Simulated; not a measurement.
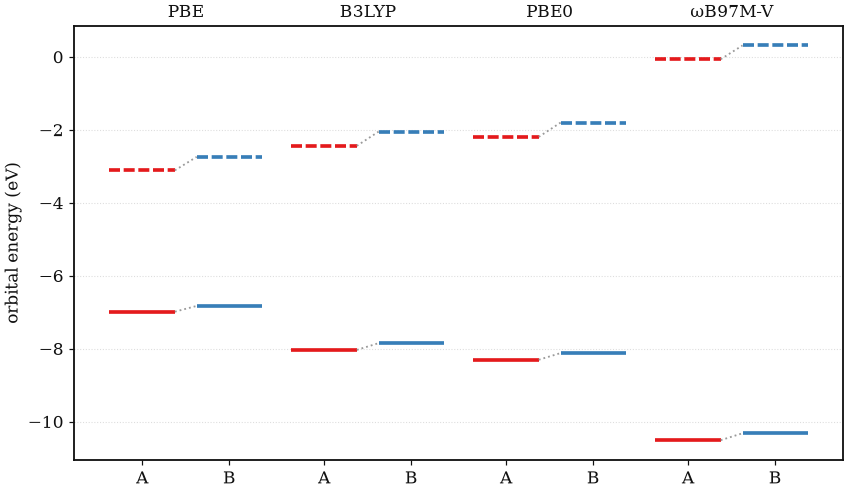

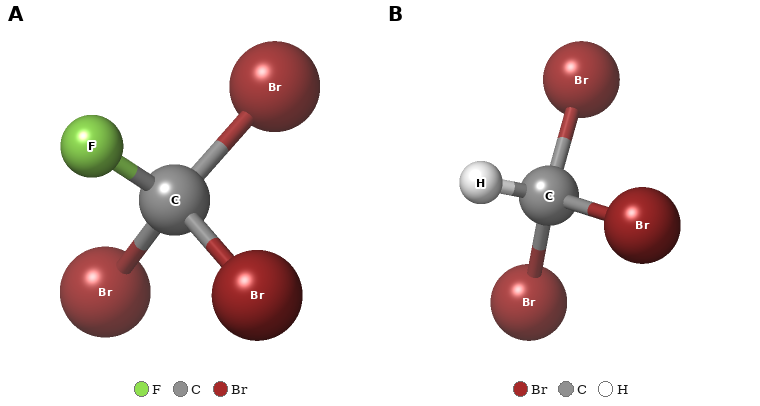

One change: A, CBr₃F (SMILES FC(Br)(Br)Br), becomes B, CHBr₃ (SMILES BrC(Br)Br). F on C is replaced by H. HOMO (solid) and LUMO (dashed) computed in def2-TZVPP at PBE0-D4/def2-TZVP geometries, both minima by their frequencies, gas phase. Empty levels above zero depend strongly on the basis.

### What does the change do to HOMO and LUMO?

PBE: the HOMO rises by 0.16 eV, the LUMO rises by 0.37 eV, and the separation goes from 3.88 to 4.09 eV. B3LYP: the HOMO rises by 0.19 eV, the LUMO rises by 0.39 eV, and the separation goes from 5.59 to 5.80 eV. PBE0: the HOMO rises by 0.18 eV, the LUMO rises by 0.39 eV, and the separation goes from 6.11 to 6.32 eV. ωB97M-V: the HOMO rises by 0.19 eV, the LUMO rises by 0.38 eV, and the separation goes from 10.44 to 10.63 eV.

### Do the functionals agree on the effect?

They agree on the direction for both levels; the HOMO shift lies between 0.16 and 0.19 eV and the LUMO shift between 0.37 and 0.39 eV, while the separations themselves differ by up to 6.6 eV between functionals.
